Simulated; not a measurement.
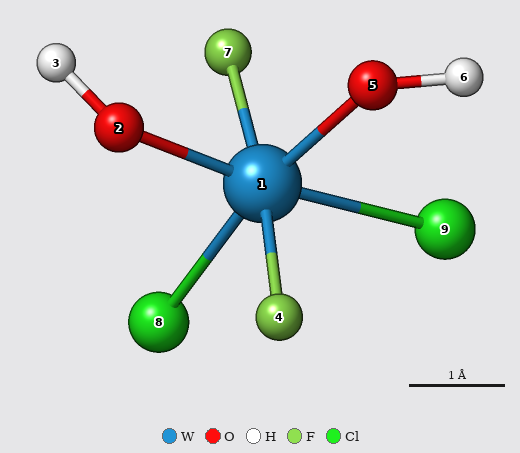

**Figure 1.** The starting structure (ball-and-stick view, seen at a tilt; atoms are numbered from 1 in the order of the input). Sticks mark near contacts. Bond lengths as drawn: Cl–W 2.31 to 2.34 Å, F–W 1.85 to 1.87 Å, H–O 0.97 Å and O–W 1.85 to 1.86 Å.

# WH$_{2}$Cl$_{2}$O$_{2}$F$_{2}$: molecular dynamics (part 1 of 2)

- system: WH$_{2}$Cl$_{2}$O$_{2}$F$_{2}$
- method: RKS PBE0/def2-SVP

It belongs to a series of runs on one base structure; here: dynamics from the start. Figures and captions count atoms from 1; the log counts them from 0 in places.

**The input**
```yaml
crystal:
  periodic: [false, false, false]
  atoms:
    - { symbol: W, position_ang: [-0.053786, -0.028946, 0.02824] }
    - { symbol: O, position_ang: [-0.14685, -0.046464, 1.87732] }
    - { symbol: H, position_ang: [-0.854857, -0.165661, 2.523702] }
    - { symbol: F, position_ang: [1.798006, 0.053351, 0.095955] }
    - { symbol: O, position_ang: [-0.155108, 1.82627, -0.095002] }
    - { symbol: H, position_ang: [-0.162666, 2.391978, -0.878567] }
    - { symbol: F, position_ang: [-1.91178, -0.238927, 0.098771] }
    - { symbol: Cl, position_ang: [0.161898, -2.313247, -0.226708] }
    - { symbol: Cl, position_ang: [-0.218658, 0.067347, -2.306612] }
basis:
  gaussian: { orbitals: def2-SVP }
hamiltonian:
  xc: pbe0
md:
  timestep: 1.0
  n_steps: 150
  ensemble: nve
  temperature: 300.0
  initial_velocities: maxwell_boltzmann
  seed: 451575
```

Machine: 4 threads of Arm Neoverse V1, 24 GiB of memory available, shared host.

Run as:
```bash
dft run input.yaml --threads 4 --pin off --max-ram 5120MiB --backend cpu --events-out ev --progress --plain --runs-dir out
```

**What the program printed**
```
Engine: dft, aarch64-unknown-linux-gnu
Functional definition: PBE0
  parameter a = 0.25
  parameter kappa = 0.804
  parameter beta = 0.06672455060314922
  exchange = (1 - a)*pbe_x(kappa = kappa, mu = beta*pi^2/3) + a*exact_x
  correlation = pbe_c(beta = beta)
1367 factors; integrals over basis functions are off by at most 2.4e-4 eV
mean field evaluation 1: about -36389.9525 eV, gradient 8.9e1 eV
mean field evaluation 2: about -36203.5777 eV, gradient 3.0e2 eV
mean field evaluation 4: about -36403.5011 eV, gradient 2.4e1 eV
mean field evaluation 8: about -36404.4397 eV, gradient 5.6e-1 eV
mean field evaluation 16: about -36404.5543 eV, gradient 4.4e-3 eV
mean field -36404.55427001 eV, -1337.8426935298 hartree, gradient 1.7e-5 eV, S^2 0.000000; 0 other end points of the search recorded, 0 dependent functions left out
the calculation of the forces begins
reference -36404.55432418 eV, -1337.8426955202 hartree; 42, 42 occupied and 92, 92 virtual orbitals, 1367 factors
md step     0: t =     0.00 fs  T =   300.0 K  F+E_penalty+E_count = -36404.55427001 eV  E_kin = 0.271446 eV  conserved = -36404.28282401 eV  (36 SCF iters)
these checks for a lower state are left out or cut short: starts, cluster_reference, orbital_swaps, neighbouring_geometries, increment
1367 factors; integrals over basis functions are off by at most 2.4e-4 eV
mean field -36404.53689800 eV, -1337.8420551202 hartree, gradient 2.0e-5 eV, S^2 0.000000; 0 other end points of the search recorded, 0 dependent functions left out
the calculation of the forces begins
reference -36404.53695216 eV, -1337.8420571105 hartree; 42, 42 occupied and 92, 92 virtual orbitals, 1367 factors
md step     1: t =     1.00 fs  T =   283.0 K  F+E_penalty+E_count = -36404.53689800 eV  E_kin = 0.256041 eV  conserved = -36404.28085750 eV  (37 SCF iters)
[... from here on the SCF iterations and repeated set-up lines of each step are left out, up to the last step ...]
md step     2: t =     2.00 fs  T =   257.0 K  F+E_penalty+E_count = -36404.51125442 eV  E_kin = 0.232501 eV  conserved = -36404.27875316 eV  (37 SCF iters)
md step     3: t =     3.00 fs  T =   253.5 K  F+E_penalty+E_count = -36404.50868888 eV  E_kin = 0.229407 eV  conserved = -36404.27928189 eV  (37 SCF iters)
md step     4: t =     4.00 fs  T =   264.6 K  F+E_penalty+E_count = -36404.52122752 eV  E_kin = 0.239443 eV  conserved = -36404.28178433 eV  (36 SCF iters)
md step     5: t =     5.00 fs  T =   254.3 K  F+E_penalty+E_count = -36404.51253797 eV  E_kin = 0.230071 eV  conserved = -36404.28246719 eV  (37 SCF iters)
md step     6: t =     6.00 fs  T =   216.9 K  F+E_penalty+E_count = -36404.47540409 eV  E_kin = 0.196298 eV  conserved = -36404.27910566 eV  (37 SCF iters)
md step     7: t =     7.00 fs  T =   195.4 K  F+E_penalty+E_count = -36404.45522625 eV  E_kin = 0.176766 eV  conserved = -36404.27846058 eV  (36 SCF iters)
md step     8: t =     8.00 fs  T =   197.6 K  F+E_penalty+E_count = -36404.46057590 eV  E_kin = 0.178769 eV  conserved = -36404.28180688 eV  (37 SCF iters)
md step     9: t =     9.00 fs  T =   182.8 K  F+E_penalty+E_count = -36404.44723721 eV  E_kin = 0.165434 eV  conserved = -36404.28180332 eV  (37 SCF iters)
md step    10: t =    10.00 fs  T =   147.0 K  F+E_penalty+E_count = -36404.41232682 eV  E_kin = 0.132993 eV  conserved = -36404.27933339 eV  (37 SCF iters)
md step    11: t =    11.00 fs  T =   124.1 K  F+E_penalty+E_count = -36404.39061629 eV  E_kin = 0.112274 eV  conserved = -36404.27834194 eV  (38 SCF iters)
md step    12: t =    12.00 fs  T =   129.4 K  F+E_penalty+E_count = -36404.39699479 eV  E_kin = 0.117041 eV  conserved = -36404.27995361 eV  (37 SCF iters)
md step    13: t =    13.00 fs  T =   138.5 K  F+E_penalty+E_count = -36404.40753488 eV  E_kin = 0.125356 eV  conserved = -36404.28217843 eV  (37 SCF iters)
md step    14: t =    14.00 fs  T =   123.0 K  F+E_penalty+E_count = -36404.39228321 eV  E_kin = 0.111329 eV  conserved = -36404.28095467 eV  (37 SCF iters)
md step    15: t =    15.00 fs  T =   103.4 K  F+E_penalty+E_count = -36404.37131736 eV  E_kin = 0.093531 eV  conserved = -36404.27778677 eV  (38 SCF iters)
md step    16: t =    16.00 fs  T =   117.7 K  F+E_penalty+E_count = -36404.38628742 eV  E_kin = 0.106519 eV  conserved = -36404.27976864 eV  (37 SCF iters)
md step    17: t =    17.00 fs  T =   142.6 K  F+E_penalty+E_count = -36404.41145987 eV  E_kin = 0.129026 eV  conserved = -36404.28243392 eV  (37 SCF iters)
md step    18: t =    18.00 fs  T =   141.0 K  F+E_penalty+E_count = -36404.40854854 eV  E_kin = 0.127592 eV  conserved = -36404.28095641 eV  (36 SCF iters)
md step    19: t =    19.00 fs  T =   129.2 K  F+E_penalty+E_count = -36404.39562879 eV  E_kin = 0.116880 eV  conserved = -36404.27874877 eV  (37 SCF iters)
md step    20: t =    20.00 fs  T =   139.3 K  F+E_penalty+E_count = -36404.40492741 eV  E_kin = 0.126066 eV  conserved = -36404.27886140 eV  (37 SCF iters)
md step    21: t =    21.00 fs  T =   169.7 K  F+E_penalty+E_count = -36404.43471748 eV  E_kin = 0.153507 eV  conserved = -36404.28121002 eV  (37 SCF iters)
md step    22: t =    22.00 fs  T =   185.9 K  F+E_penalty+E_count = -36404.45077746 eV  E_kin = 0.168250 eV  conserved = -36404.28252780 eV  (36 SCF iters)
md step    23: t =    23.00 fs  T =   174.0 K  F+E_penalty+E_count = -36404.43710447 eV  E_kin = 0.157434 eV  conserved = -36404.27967030 eV  (37 SCF iters)
md step    24: t =    24.00 fs  T =   171.1 K  F+E_penalty+E_count = -36404.43307941 eV  E_kin = 0.154794 eV  conserved = -36404.27828508 eV  (37 SCF iters)
md step    25: t =    25.00 fs  T =   192.5 K  F+E_penalty+E_count = -36404.45596147 eV  E_kin = 0.174204 eV  conserved = -36404.28175748 eV  (37 SCF iters)
md step    26: t =    26.00 fs  T =   196.8 K  F+E_penalty+E_count = -36404.46053106 eV  E_kin = 0.178091 eV  conserved = -36404.28244056 eV  (37 SCF iters)
md step    27: t =    27.00 fs  T =   171.6 K  F+E_penalty+E_count = -36404.43515037 eV  E_kin = 0.155247 eV  conserved = -36404.27990378 eV  (37 SCF iters)
md step    28: t =    28.00 fs  T =   151.4 K  F+E_penalty+E_count = -36404.41547128 eV  E_kin = 0.136954 eV  conserved = -36404.27851776 eV  (37 SCF iters)
md step    29: t =    29.00 fs  T =   157.3 K  F+E_penalty+E_count = -36404.42229820 eV  E_kin = 0.142299 eV  conserved = -36404.27999929 eV  (37 SCF iters)
md step    30: t =    30.00 fs  T =   166.7 K  F+E_penalty+E_count = -36404.43337426 eV  E_kin = 0.150859 eV  conserved = -36404.28251477 eV  (37 SCF iters)
md step    31: t =    31.00 fs  T =   146.5 K  F+E_penalty+E_count = -36404.41399340 eV  E_kin = 0.132528 eV  conserved = -36404.28146576 eV  (37 SCF iters)
md step    32: t =    32.00 fs  T =   114.4 K  F+E_penalty+E_count = -36404.38140901 eV  E_kin = 0.103538 eV  conserved = -36404.27787116 eV  (37 SCF iters)
md step    33: t =    33.00 fs  T =   113.2 K  F+E_penalty+E_count = -36404.38221645 eV  E_kin = 0.102400 eV  conserved = -36404.27981688 eV  (37 SCF iters)
md step    34: t =    34.00 fs  T =   120.9 K  F+E_penalty+E_count = -36404.39196333 eV  E_kin = 0.109403 eV  conserved = -36404.28256057 eV  (37 SCF iters)
md step    35: t =    35.00 fs  T =   101.1 K  F+E_penalty+E_count = -36404.37226084 eV  E_kin = 0.091522 eV  conserved = -36404.28073855 eV  (37 SCF iters)
md step    36: t =    36.00 fs  T =    74.9 K  F+E_penalty+E_count = -36404.34617330 eV  E_kin = 0.067786 eV  conserved = -36404.27838763 eV  (35 SCF iters)
md step    37: t =    37.00 fs  T =    76.4 K  F+E_penalty+E_count = -36404.34797677 eV  E_kin = 0.069125 eV  conserved = -36404.27885194 eV  (37 SCF iters)
md step    38: t =    38.00 fs  T =    98.4 K  F+E_penalty+E_count = -36404.37064941 eV  E_kin = 0.089041 eV  conserved = -36404.28160869 eV  (36 SCF iters)
md step    39: t =    39.00 fs  T =   102.4 K  F+E_penalty+E_count = -36404.37497782 eV  E_kin = 0.092629 eV  conserved = -36404.28234869 eV  (36 SCF iters)
md step    40: t =    40.00 fs  T =    83.9 K  F+E_penalty+E_count = -36404.35454501 eV  E_kin = 0.075926 eV  conserved = -36404.27861875 eV  (37 SCF iters)
md step    41: t =    41.00 fs  T =    90.0 K  F+E_penalty+E_count = -36404.35988991 eV  E_kin = 0.081411 eV  conserved = -36404.27847898 eV  (36 SCF iters)
md step    42: t =    42.00 fs  T =   122.0 K  F+E_penalty+E_count = -36404.39272626 eV  E_kin = 0.110413 eV  conserved = -36404.28231280 eV  (36 SCF iters)
md step    43: t =    43.00 fs  T =   132.0 K  F+E_penalty+E_count = -36404.40126178 eV  E_kin = 0.119444 eV  conserved = -36404.28181785 eV  (36 SCF iters)
md step    44: t =    44.00 fs  T =   120.6 K  F+E_penalty+E_count = -36404.38817857 eV  E_kin = 0.109099 eV  conserved = -36404.27907926 eV  (37 SCF iters)
md step    45: t =    45.00 fs  T =   125.4 K  F+E_penalty+E_count = -36404.39197633 eV  E_kin = 0.113435 eV  conserved = -36404.27854087 eV  (37 SCF iters)
md step    46: t =    46.00 fs  T =   154.5 K  F+E_penalty+E_count = -36404.42066634 eV  E_kin = 0.139788 eV  conserved = -36404.28087794 eV  (37 SCF iters)
md step    47: t =    47.00 fs  T =   174.0 K  F+E_penalty+E_count = -36404.44028032 eV  E_kin = 0.157473 eV  conserved = -36404.28280743 eV  (37 SCF iters)
md step    48: t =    48.00 fs  T =   162.1 K  F+E_penalty+E_count = -36404.42678131 eV  E_kin = 0.146707 eV  conserved = -36404.28007457 eV  (37 SCF iters)
md step    49: t =    49.00 fs  T =   156.4 K  F+E_penalty+E_count = -36404.41940877 eV  E_kin = 0.141516 eV  conserved = -36404.27789239 eV  (37 SCF iters)
md step    50: t =    50.00 fs  T =   181.8 K  F+E_penalty+E_count = -36404.44595135 eV  E_kin = 0.164465 eV  conserved = -36404.28148683 eV  (37 SCF iters)
md step    51: t =    51.00 fs  T =   195.6 K  F+E_penalty+E_count = -36404.45956857 eV  E_kin = 0.176972 eV  conserved = -36404.28259632 eV  (37 SCF iters)
md step    52: t =    52.00 fs  T =   178.5 K  F+E_penalty+E_count = -36404.44152824 eV  E_kin = 0.161555 eV  conserved = -36404.27997310 eV  (37 SCF iters)
md step    53: t =    53.00 fs  T =   164.8 K  F+E_penalty+E_count = -36404.42754718 eV  E_kin = 0.149148 eV  conserved = -36404.27839873 eV  (37 SCF iters)
md step    54: t =    54.00 fs  T =   178.3 K  F+E_penalty+E_count = -36404.44113597 eV  E_kin = 0.161329 eV  conserved = -36404.27980706 eV  (37 SCF iters)
md step    55: t =    55.00 fs  T =   197.8 K  F+E_penalty+E_count = -36404.46137506 eV  E_kin = 0.179014 eV  conserved = -36404.28236145 eV  (37 SCF iters)
md step    56: t =    56.00 fs  T =   189.5 K  F+E_penalty+E_count = -36404.45297620 eV  E_kin = 0.171497 eV  conserved = -36404.28147957 eV  (37 SCF iters)
md step    57: t =    57.00 fs  T =   168.8 K  F+E_penalty+E_count = -36404.43071455 eV  E_kin = 0.152728 eV  conserved = -36404.27798608 eV  (37 SCF iters)
md step    58: t =    58.00 fs  T =   176.8 K  F+E_penalty+E_count = -36404.43981589 eV  E_kin = 0.160012 eV  conserved = -36404.27980405 eV  (37 SCF iters)
md step    59: t =    59.00 fs  T =   193.1 K  F+E_penalty+E_count = -36404.45732779 eV  E_kin = 0.174684 eV  conserved = -36404.28264364 eV  (37 SCF iters)
md step    60: t =    60.00 fs  T =   179.8 K  F+E_penalty+E_count = -36404.44377676 eV  E_kin = 0.162721 eV  conserved = -36404.28105544 eV  (37 SCF iters)
md step    61: t =    61.00 fs  T =   155.2 K  F+E_penalty+E_count = -36404.41914952 eV  E_kin = 0.140435 eV  conserved = -36404.27871422 eV  (37 SCF iters)
md step    62: t =    62.00 fs  T =   153.5 K  F+E_penalty+E_count = -36404.41781811 eV  E_kin = 0.138929 eV  conserved = -36404.27888941 eV  (38 SCF iters)
md step    63: t =    63.00 fs  T =   172.2 K  F+E_penalty+E_count = -36404.43717619 eV  E_kin = 0.155816 eV  conserved = -36404.28136006 eV  (37 SCF iters)
md step    64: t =    64.00 fs  T =   175.4 K  F+E_penalty+E_count = -36404.44123298 eV  E_kin = 0.158671 eV  conserved = -36404.28256203 eV  (37 SCF iters)
md step    65: t =    65.00 fs  T =   150.5 K  F+E_penalty+E_count = -36404.41566569 eV  E_kin = 0.136207 eV  conserved = -36404.27945837 eV  (37 SCF iters)
md step    66: t =    66.00 fs  T =   138.2 K  F+E_penalty+E_count = -36404.40324625 eV  E_kin = 0.125078 eV  conserved = -36404.27816801 eV  (38 SCF iters)
md step    67: t =    67.00 fs  T =   153.6 K  F+E_penalty+E_count = -36404.42060287 eV  E_kin = 0.139002 eV  conserved = -36404.28160102 eV  (37 SCF iters)
md step    68: t =    68.00 fs  T =   155.3 K  F+E_penalty+E_count = -36404.42259880 eV  E_kin = 0.140487 eV  conserved = -36404.28211158 eV  (36 SCF iters)
md step    69: t =    69.00 fs  T =   131.9 K  F+E_penalty+E_count = -36404.39895864 eV  E_kin = 0.119306 eV  conserved = -36404.27965266 eV  (36 SCF iters)
md step    70: t =    70.00 fs  T =   116.3 K  F+E_penalty+E_count = -36404.38367676 eV  E_kin = 0.105264 eV  conserved = -36404.27841295 eV  (37 SCF iters)
md step    71: t =    71.00 fs  T =   127.5 K  F+E_penalty+E_count = -36404.39526432 eV  E_kin = 0.115395 eV  conserved = -36404.27986949 eV  (37 SCF iters)
md step    72: t =    72.00 fs  T =   143.5 K  F+E_penalty+E_count = -36404.41207078 eV  E_kin = 0.129832 eV  conserved = -36404.28223880 eV  (37 SCF iters)
md step    73: t =    73.00 fs  T =   133.1 K  F+E_penalty+E_count = -36404.40178404 eV  E_kin = 0.120450 eV  conserved = -36404.28133398 eV  (37 SCF iters)
md step    74: t =    74.00 fs  T =   112.9 K  F+E_penalty+E_count = -36404.38017802 eV  E_kin = 0.102186 eV  conserved = -36404.27799214 eV  (37 SCF iters)
md step    75: t =    75.00 fs  T =   123.2 K  F+E_penalty+E_count = -36404.39119711 eV  E_kin = 0.111512 eV  conserved = -36404.27968515 eV  (37 SCF iters)
md step    76: t =    76.00 fs  T =   144.1 K  F+E_penalty+E_count = -36404.41296608 eV  E_kin = 0.130384 eV  conserved = -36404.28258224 eV  (37 SCF iters)
md step    77: t =    77.00 fs  T =   136.5 K  F+E_penalty+E_count = -36404.40473934 eV  E_kin = 0.123535 eV  conserved = -36404.28120406 eV  (37 SCF iters)
md step    78: t =    78.00 fs  T =   115.5 K  F+E_penalty+E_count = -36404.38330576 eV  E_kin = 0.104468 eV  conserved = -36404.27883819 eV  (37 SCF iters)
md step    79: t =    79.00 fs  T =   115.5 K  F+E_penalty+E_count = -36404.38328780 eV  E_kin = 0.104504 eV  conserved = -36404.27878381 eV  (37 SCF iters)
md step    80: t =    80.00 fs  T =   137.5 K  F+E_penalty+E_count = -36404.40552954 eV  E_kin = 0.124439 eV  conserved = -36404.28109011 eV  (37 SCF iters)
md step    81: t =    81.00 fs  T =   147.8 K  F+E_penalty+E_count = -36404.41621401 eV  E_kin = 0.133717 eV  conserved = -36404.28249751 eV  (35 SCF iters)
md step    82: t =    82.00 fs  T =   130.4 K  F+E_penalty+E_count = -36404.39762427 eV  E_kin = 0.117972 eV  conserved = -36404.27965246 eV  (37 SCF iters)
md step    83: t =    83.00 fs  T =   122.1 K  F+E_penalty+E_count = -36404.38857791 eV  E_kin = 0.110483 eV  conserved = -36404.27809536 eV  (37 SCF iters)
md step    84: t =    84.00 fs  T =   140.2 K  F+E_penalty+E_count = -36404.40840011 eV  E_kin = 0.126837 eV  conserved = -36404.28156264 eV  (37 SCF iters)
md step    85: t =    85.00 fs  T =   143.9 K  F+E_penalty+E_count = -36404.41251499 eV  E_kin = 0.130201 eV  conserved = -36404.28231384 eV  (37 SCF iters)
md step    86: t =    86.00 fs  T =   120.6 K  F+E_penalty+E_count = -36404.38888965 eV  E_kin = 0.109125 eV  conserved = -36404.27976483 eV  (36 SCF iters)
md step    87: t =    87.00 fs  T =   105.2 K  F+E_penalty+E_count = -36404.37357337 eV  E_kin = 0.095206 eV  conserved = -36404.27836743 eV  (36 SCF iters)
md step    88: t =    88.00 fs  T =   119.1 K  F+E_penalty+E_count = -36404.38760412 eV  E_kin = 0.107724 eV  conserved = -36404.27988039 eV  (37 SCF iters)
md step    89: t =    89.00 fs  T =   138.9 K  F+E_penalty+E_count = -36404.40809161 eV  E_kin = 0.125636 eV  conserved = -36404.28245533 eV  (37 SCF iters)
md step    90: t =    90.00 fs  T =   129.9 K  F+E_penalty+E_count = -36404.39900724 eV  E_kin = 0.117542 eV  conserved = -36404.28146479 eV  (37 SCF iters)
md step    91: t =    91.00 fs  T =   108.6 K  F+E_penalty+E_count = -36404.37616239 eV  E_kin = 0.098263 eV  conserved = -36404.27789961 eV  (37 SCF iters)
md step    92: t =    92.00 fs  T =   116.6 K  F+E_penalty+E_count = -36404.38533279 eV  E_kin = 0.105475 eV  conserved = -36404.27985791 eV  (35 SCF iters)
md step    93: t =    93.00 fs  T =   131.9 K  F+E_penalty+E_count = -36404.40194895 eV  E_kin = 0.119310 eV  conserved = -36404.28263886 eV  (36 SCF iters)
md step    94: t =    94.00 fs  T =   117.8 K  F+E_penalty+E_count = -36404.38741674 eV  E_kin = 0.106549 eV  conserved = -36404.28086817 eV  (37 SCF iters)
md step    95: t =    95.00 fs  T =    94.8 K  F+E_penalty+E_count = -36404.36429052 eV  E_kin = 0.085744 eV  conserved = -36404.27854647 eV  (37 SCF iters)
md step    96: t =    96.00 fs  T =    96.7 K  F+E_penalty+E_count = -36404.36650501 eV  E_kin = 0.087507 eV  conserved = -36404.27899784 eV  (36 SCF iters)
md step    97: t =    97.00 fs  T =   116.6 K  F+E_penalty+E_count = -36404.38719679 eV  E_kin = 0.105472 eV  conserved = -36404.28172509 eV  (37 SCF iters)
md step    98: t =    98.00 fs  T =   115.9 K  F+E_penalty+E_count = -36404.38737841 eV  E_kin = 0.104887 eV  conserved = -36404.28249149 eV  (37 SCF iters)
md step    99: t =    99.00 fs  T =    89.8 K  F+E_penalty+E_count = -36404.36003686 eV  E_kin = 0.081266 eV  conserved = -36404.27877106 eV  (37 SCF iters)
md step   100: t =   100.00 fs  T =    85.3 K  F+E_penalty+E_count = -36404.35563007 eV  E_kin = 0.077156 eV  conserved = -36404.27847383 eV  (36 SCF iters)
md step   101: t =   101.00 fs  T =   105.8 K  F+E_penalty+E_count = -36404.37801386 eV  E_kin = 0.095758 eV  conserved = -36404.28225563 eV  (37 SCF iters)
md step   102: t =   102.00 fs  T =   104.6 K  F+E_penalty+E_count = -36404.37642467 eV  E_kin = 0.094616 eV  conserved = -36404.28180851 eV  (37 SCF iters)
md step   103: t =   103.00 fs  T =    81.8 K  F+E_penalty+E_count = -36404.35309334 eV  E_kin = 0.074055 eV  conserved = -36404.27903870 eV  (37 SCF iters)
md step   104: t =   104.00 fs  T =    75.8 K  F+E_penalty+E_count = -36404.34699445 eV  E_kin = 0.068582 eV  conserved = -36404.27841276 eV  (37 SCF iters)
md step   105: t =   105.00 fs  T =    95.9 K  F+E_penalty+E_count = -36404.36744360 eV  E_kin = 0.086744 eV  conserved = -36404.28069991 eV  (36 SCF iters)
md step   106: t =   106.00 fs  T =   108.9 K  F+E_penalty+E_count = -36404.38119571 eV  E_kin = 0.098507 eV  conserved = -36404.28268875 eV  (36 SCF iters)
md step   107: t =   107.00 fs  T =    92.3 K  F+E_penalty+E_count = -36404.36348465 eV  E_kin = 0.083486 eV  conserved = -36404.27999894 eV  (36 SCF iters)
md step   108: t =   108.00 fs  T =    83.6 K  F+E_penalty+E_count = -36404.35329371 eV  E_kin = 0.075600 eV  conserved = -36404.27769389 eV  (36 SCF iters)
md step   109: t =   109.00 fs  T =   109.1 K  F+E_penalty+E_count = -36404.38004035 eV  E_kin = 0.098737 eV  conserved = -36404.28130359 eV  (36 SCF iters)
md step   110: t =   110.00 fs  T =   126.2 K  F+E_penalty+E_count = -36404.39668404 eV  E_kin = 0.114187 eV  conserved = -36404.28249682 eV  (37 SCF iters)
md step   111: t =   111.00 fs  T =   114.2 K  F+E_penalty+E_count = -36404.38318588 eV  E_kin = 0.103330 eV  conserved = -36404.27985603 eV  (36 SCF iters)
md step   112: t =   112.00 fs  T =   107.2 K  F+E_penalty+E_count = -36404.37527168 eV  E_kin = 0.096999 eV  conserved = -36404.27827287 eV  (36 SCF iters)
md step   113: t =   113.00 fs  T =   129.0 K  F+E_penalty+E_count = -36404.39646441 eV  E_kin = 0.116706 eV  conserved = -36404.27975811 eV  (36 SCF iters)
md step   114: t =   114.00 fs  T =   157.3 K  F+E_penalty+E_count = -36404.42474977 eV  E_kin = 0.142367 eV  conserved = -36404.28238308 eV  (36 SCF iters)
```

The PBE0/def2-SVP dynamics run behind this (9 atoms in its input) took 9.1 min of wall time on 4 threads of Arm Neoverse V1. The machine was shared, and the program was a development build.
